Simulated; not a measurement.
## Electronic structure of BH5O3Si in real space

Input

```
crystal:
  periodic: [false, false, false]
  atoms:
    - {symbol: O, position_ang: [-0.910994, -0.508074, -1.338158]}
    - {symbol: B, position_ang: [0.362294, -0.195710, -0.959682]}
    - {symbol: O, position_ang: [1.376314, -0.262981, -1.872214]}
    - {symbol: O, position_ang: [0.603746, 0.180562, 0.329889]}
    - {symbol: Si, position_ang: [-0.434667, 0.338577, 1.605709]}
    - {symbol: H, position_ang: [-0.969803, -0.758467, -2.262659]}
    - {symbol: H, position_ang: [2.222768, -0.021458, -1.490314]}
    - {symbol: H, position_ang: [-1.472620, 1.358173, 1.313138]}
    - {symbol: H, position_ang: [-1.081120, -0.960103, 1.918867]}
    - {symbol: H, position_ang: [0.387181, 0.778482, 2.758324]}
basis:
  gaussian: {orbitals: def2-TZVPP}
hamiltonian: {xc: pbe0, dispersion: d4}
output: {orbitals: {seedname: orbitals}}
```

Launched as:

```sh
dft run in.yaml --threads 4 --pin off --events-out ev --progress --plain --max-ram 10444MiB
```

Geometry: PBE0-D4/def2-TZVP.

Computed with an electronic-structure code, RKS PBE0-D4/def2-TZVPP.

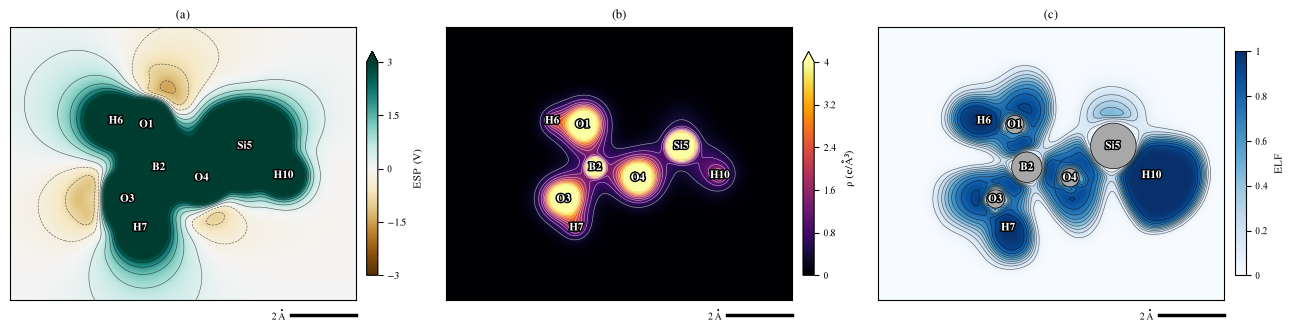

Figure 1. (a) electrostatic potential; (b) electron density; (c) electron localisation function on the plane of atoms O3, B2 and O4. Grey discs cover the atomic cores in the ELF map.

What do the fields say about this system?

Answer.
- The section cuts through O, B, Si and H sites.
- B–O (1.36 Å): ρ is about 2.1 e/Å³ halfway; the ELF peaks at about 0.90 between the atoms; a short, strongly polar bond.
- Si–O (1.65 Å): ρ at the midpoint is about 1.1 e/Å³; the ELF peaks at about 0.85 between the atoms: a polar covalent bond.
- O–H (0.96 Å): the density is about 3.8 e/Å³ at the midpoint; the ELF climbs to about 1 towards the hydrogen, as it does in any bond to H (an ordinary covalent bond to hydrogen).
- Si–H (1.48 Å): ρ is about 0.83 e/Å³ halfway; the ELF climbs to about 1 towards the hydrogen.
- The ELF also peaks beside O3, O4 and O1, away from the bonds: lone-pair regions.
- In this plane, outside the dense part of the molecule, the potential is most negative (−1.5 V) near O1.

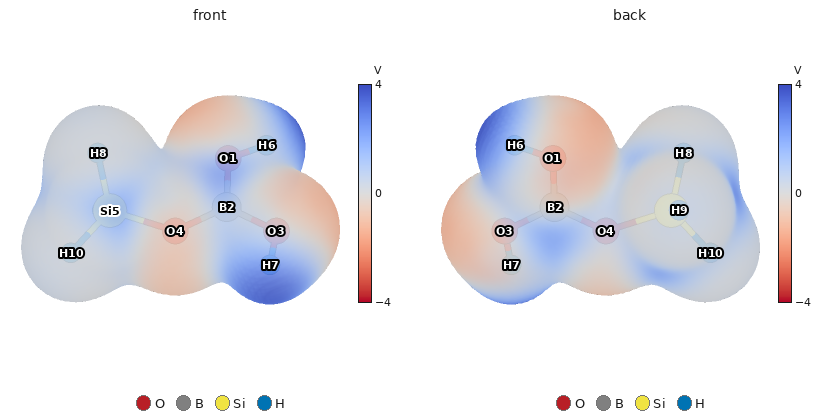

Figure 2. The electrostatic potential painted on the density surface at 0.004 e/bohr³, seen from the front and from behind; the colour scale runs from red (negative) to blue (positive).

Which sites attract a positive test charge, and which a negative one?

Answer. A positive charge is drawn to the negative regions and a negative charge to the positive ones. The most negative region (about −1.3 V) lies over O1, the most positive (about +3.5 V) over H6 and H7. O1 is a likely acceptor of a hydrogen bond.

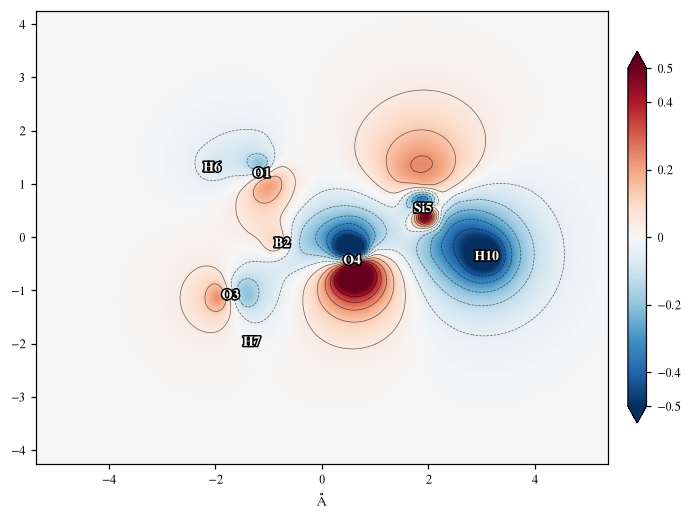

Figure 3. The HOMO−1 on the plane of atoms O4, Si5 and H10 (values in Å⁻³ᐟ²; the overall sign is arbitrary).

Describe this orbital and give its energy.

Answer. By Hirshfeld shares it lies mainly on Si5 (about 30 %), H10 (about 25 %), O4 (about 25 %), H8 (about 10 %) and H9 (about 10 %). Its energy is −9.19 eV.

Timing: the PBE0-D4/def2-TZVPP single point behind this (10 atoms in its input) needed 2.5 s (wall time) on 4 threads of Arm Neoverse V1. The host was shared with other jobs. The program was a development build.
